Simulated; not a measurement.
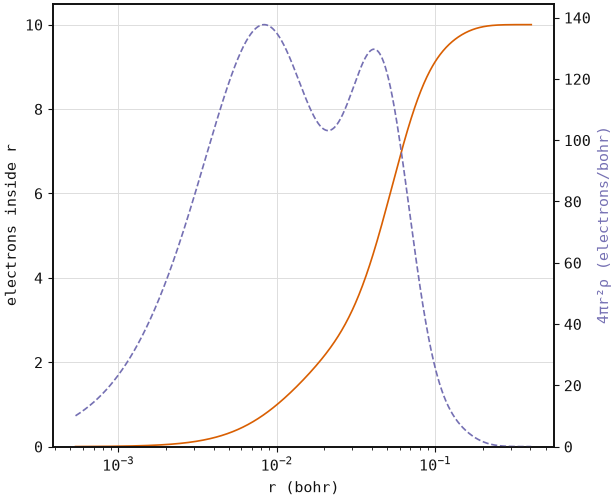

System: Np⁸³⁺ (Z = 93, 10 electrons), configuration [He] 2s2 2p5 3d1 (2p1/2: 2, 2p3/2: 3, 3d3/2: 1). Method: Dirac Kohn-Sham, BLYP, spin-unpolarised, spherical densities, finite nucleus; computed with the in-house radial solver.

```
Z 93
configuration [He] 2s2 2p5 3d1
relativity Dirac
functional b88,lyp
spin unpolarised
j_filling energy
nucleus finite rms 5.7436 fm
c 137.035999084
```

The plot shows the number of electrons inside radius r (solid) and the radial density 4πr²ρ (dashed).

**What does the plot show?**

The count levels off at 10 electrons. Half of them lie within 0.0441 bohr, 90 % within 0.0959 bohr and 99 % within 0.179 bohr. The radial density has a minimum at 0.0212 bohr, where the count stands at 2.3; this parts the shells that the density resolves.

Run time: the run behind this took 0.04 s of wall time on one thread (processor not recorded).
